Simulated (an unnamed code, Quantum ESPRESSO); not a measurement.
# 2H-WTe2, 1 layer: the energy at a withheld member of a series

How the rows were computed: Quantum ESPRESSO 7.5, PBE, GBRV ultrasoft. Cell and atoms are first relaxed; each strained cell is then held and the atoms relax in it. A periodic run with 15 Å of vacuum in the starting cell gives the vacuum levels, and bands follow along a path. The bands are repeated with spin-orbit coupling and fully relativistic files. The series steps biaxial strain. Energies count from the lowest.

```tsv
biaxial strain	energy (eV)
-4 %	0.1298
-3 %	0.0726
-2 %	0.0325
-1 %	0.0087
0 %	0.0000
1 %	0.0056
2 %	0.0247
4 %	0.1006
```

**Question.** What is the energy at 3 %?

By hand: The rows at 2 % and 4 % give a slope of (0.1006 − (0.0247))/(4 − (2)) = 0.03795, so a straight line gives 0.0626 eV. A parabola through these and the row at 1 % gives 0.0564 eV.

**Check.** 0.0566 eV. The line misses by +0.0060 and the parabola by −0.0002 eV. The parabola does better.

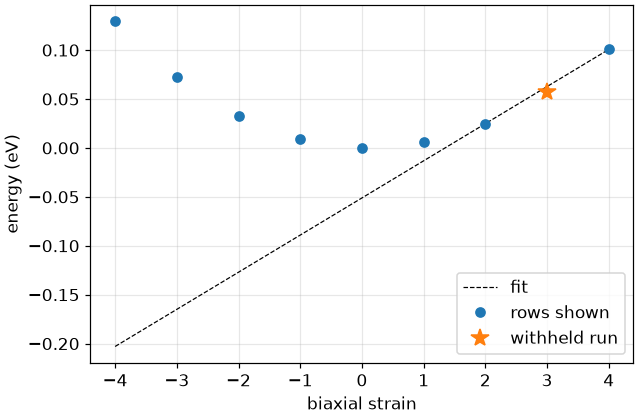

The rows shown, the fit and the withheld run.

**Limits.** Semilocal gaps are too small; the 1×1 cell can't ripple over many cells under compression as a free sheet would. These values are without spin-orbit coupling.

Wall times in the study that this comes from, which may hold more runs than are used here (Te2W, 3 atoms), all on 4 MPI ranks of Arm Neoverse V1, shared host:

| program | run | level | k-mesh | cutoff | runs | wall time |
| --- | --- | --- | --- | --- | --- | --- |
| Quantum ESPRESSO's pw.x | relaxation of atoms | PBE | 12×12×1 | 50 Ry | 9 | 26 to 97 s each |
| Quantum ESPRESSO's pw.x | SCF | PBE | 12×12×1 | 40 Ry | 9 | 17 to 19 s each |
| Quantum ESPRESSO's pp.x | post-processing | PBE | – | – | 9 | 1.1 s each |
| Quantum ESPRESSO's pw.x | bands at fixed density | PBE | – | 40 Ry | 9 | 18 to 19 s each |
| Quantum ESPRESSO's pw.x | SCF | PBE, spin-orbit | 6×6×1 | 68 Ry | 9 | 68 to 76 s each |
| Quantum ESPRESSO's pw.x | bands at fixed density | PBE, spin-orbit | – | 68 Ry | 9 | 2.7 to 3 min each |

Each time is that of one step. Some steps read the files of earlier runs, which need not all be listed here.

[Logs are printed without paths, hosts, clocks, repeated set-up lines and the standing remarks that a program may print on its own settings, such as how far it seeks lower states.]
